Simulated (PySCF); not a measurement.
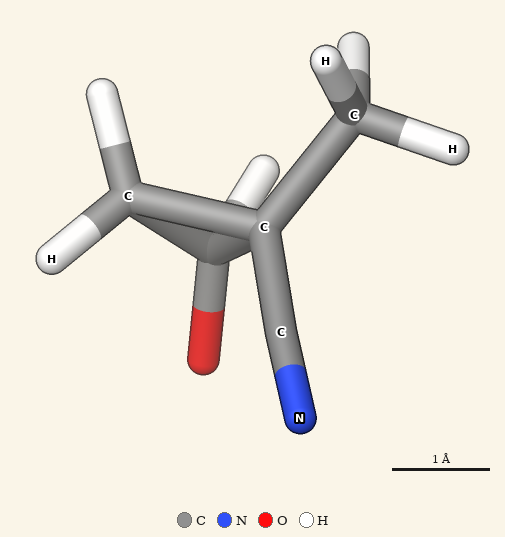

Figure 1. The structure (stick view, seen at a tilt).

## C5H6NO (charge −1): NMR shielding calculation

C5H6NO, charge −1, computed with GIAO OPBE/pcSseg-1 NMR shielding, non-relativistic, IEF-PCM dichloromethane (PySCF 2.14.0).

The geometry comes from this level: GFN2-xTB. It belongs to a series of runs on one base structure; here: solvent dichloromethane; OPBE/pcSseg-1; level_shift 0.1. Figures and captions count atoms from 1; the log counts them from 0 in places.

The input
```
{"job": {"kind": "nmr", "xc": "OPBE", "basis": "pcSseg-1", "solvent": "dichloromethane", "pop": false, "scf": {"level_shift": 0.1}}, "charge": -1, "multiplicity": 1}
C      1.324676     0.649113     0.253304
C     -0.091504     0.302308    -0.159952
C     -0.760074     1.324889    -0.821687
N     -1.292787     2.213692    -1.340999
C     -0.376204    -1.141703    -0.556855
C     -0.930603    -0.781432     0.798281
O     -2.145952    -0.679676     1.111897
H      1.359256     1.638122     0.713246
H      2.006725     0.652646    -0.606560
H      1.698074    -0.077648     0.976245
H      0.492194    -1.790241    -0.635095
H     -1.090379    -1.273616    -1.361548
H     -0.197810    -1.035968     1.611996
```

The first line tells a small driver script what to run in PySCF; the rest is the geometry in Å.

Machine: 1 CPU thread, shared host.

Command:
```bash
OMP_NUM_THREADS=1 python <driver script> task.json out
```

What the program printed
```
final grid: 110472 points
cycle   1  E = -323.7826450947  dE =  8.234e-01  |g| = 1.010e+00  |ddm| = 3.419e+00
cycle   2  E = -323.1808764136  dE =  6.018e-01  |g| = 1.980e+00  |ddm| = 4.291e+00
cycle   3  E = -323.9721355318  dE = -7.913e-01  |g| = 2.801e-01  |ddm| = 2.710e+00
cycle   4  E = -323.9937740184  dE = -2.164e-02  |g| = 8.019e-02  |ddm| = 5.811e-01
cycle   5  E = -323.9953107881  dE = -1.537e-03  |g| = 2.621e-02  |ddm| = 1.303e-01
cycle   6  E = -323.9954562083  dE = -1.454e-04  |g| = 1.213e-02  |ddm| = 4.332e-02
cycle   7  E = -323.9954758575  dE = -1.965e-05  |g| = 7.026e-03  |ddm| = 1.665e-02
cycle   8  E = -323.9954865516  dE = -1.069e-05  |g| = 1.173e-03  |ddm| = 6.550e-03
cycle   9  E = -323.9954868445  dE = -2.928e-07  |g| = 4.441e-04  |ddm| = 1.400e-03
cycle  10  E = -323.9954868878  dE = -4.335e-08  |g| = 1.314e-04  |ddm| = 5.100e-04
cycle  11  E = -323.9954868914  dE = -3.572e-09  |g| = 3.491e-05  |ddm| = 1.300e-04
cycle  12  E = -323.9954868917  dE = -2.757e-10  |g| = 1.148e-05  |ddm| = 3.969e-05
level shift removed, Fock matrix diagonalised once more
converged SCF energy = -323.9954868917

GIAO shielding tensors (ppm)
atom      isotropic    diamagn.    paramagn.     s11        s22        s33       span
  0 C      164.033     243.767     -79.733    146.990    154.446    190.664     43.674
  1 C      179.558     258.948     -79.390    149.257    168.156    221.261     72.004
  2 C       53.784     256.768    -202.984    -63.347    -50.033    274.732    338.080
  3 N       15.048     345.671    -330.624   -142.208    -87.922    275.273    417.481
  4 C      155.895     249.915     -94.020    141.865    151.573    174.248     32.383
  5 C       94.068     239.045    -144.976     27.391     95.314    159.500    132.109
  6 O      177.344     396.624    -219.280      2.115    231.797    298.121    296.007
  7 H       30.025      29.127       0.899     25.840     27.524     36.712     10.872
  8 H       30.116      28.754       1.363     25.284     28.199     36.866     11.582
  9 H       30.924      29.638       1.286     26.254     29.164     37.353     11.099
 10 H       30.854      31.055      -0.201     26.120     28.911     37.531     11.411
 11 H       31.032      31.306      -0.274     26.323     30.231     36.541     10.218
 12 H       25.831      28.908      -3.077     19.512     26.979     31.002     11.490
```

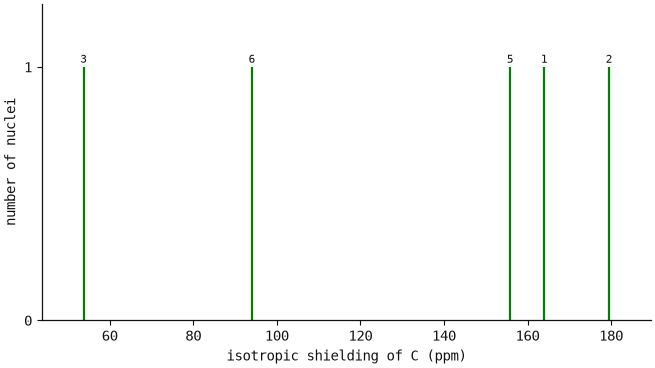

Figure 2. Isotropic shieldings of the carbon nuclei in this fixed geometry, labelled by atom number; shielding grows to the right, so chemical shift grows to the left. The least shielded is C3 (53.8 ppm), the most shielded C2 (179.6 ppm).

Results in brief

```json
{"quantity": "outcome", "value": "converged"}
{"quantity": "total energy", "value": "−323.995487 hartree"}
{"quantity": "HOMO", "value": "−3.04 eV"}
{"quantity": "LUMO", "value": "0.83 eV"}
{"quantity": "isotropic shielding, C", "value": "53.8 to 179.6 ppm"}
{"quantity": "isotropic shielding, N", "value": "15.0 ppm"}
{"quantity": "isotropic shielding, O", "value": "177.3 ppm"}
{"quantity": "isotropic shielding, H", "value": "25.8 to 31.0 ppm"}
{"quantity": "wall time", "value": "29 s"}
{"quantity": "peak memory", "value": "0.75 GiB"}
```

Remarks

Settings chosen away from the usual ones: solvent dichloromethane; OPBE/pcSseg-1; level_shift 0.1.

Hardware: one thread of Intel Xeon Platinum 8259CL. The machine was shared with other jobs.
